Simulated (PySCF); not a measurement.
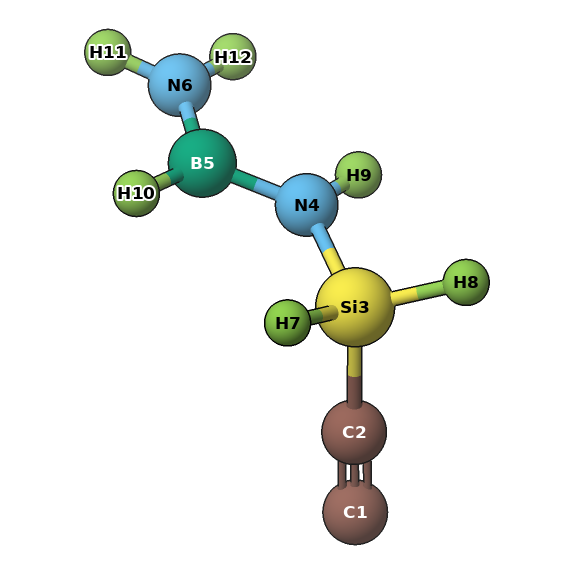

Charge 0, doublet. Computed geometry: GFN2-xTB optimisation. No frequency run is at hand to confirm it as a minimum. Method: UKS B3LYP, pcH-1 on B C H N Si, non-relativistic (PySCF 2.14.0). Fermi-contact and spin-dipolar terms alone, no spin-orbit part.

Which nucleus has the largest dipolar (anisotropic) hyperfine coupling?

Answer. 13C at C1: principal values −56.9, −56.4, 113.3 MHz.

List the isotropic and dipolar parts for the nuclei with the largest dipolar parts, one of each equivalent set.

| atom | isotope | a_iso (MHz) | dipolar part (MHz) |
| --- | --- | --- | --- |
| C1 | 13C | 858.0 | −56.9, −56.4, 113.3 |
| C2 | 13C | 104.9 | −30.0, −29.1, 59.1 |
| Si3 | 29Si | −10.9 | −8.0, 3.8, 4.2 |
| N4 | 14N | 0.0 | −1.3, −1.2, 2.5 |
| H9 | 1H | −1.5 | −1.8, 0.3, 1.6 |
| H8 | 1H | 1.4 | −1.1, −0.7, 1.8 |
| H7 | 1H | 0.5 | −1.0, −0.7, 1.8 |
| H10 | 1H | 0.1 | −0.6, −0.3, 0.9 |

The geometry is semi-empirical. Around B, Si such bond lengths and angles can be off by a tenth of an ångström or more and by several degrees, and values that hang on the shape move with them.

Time and hardware: the PySCF run behind this (12 atoms in its input) took 42 s of wall time on one thread of Arm Neoverse V2, with a peak memory of 0.82 GiB. The host was shared with other jobs, which can slow a run.
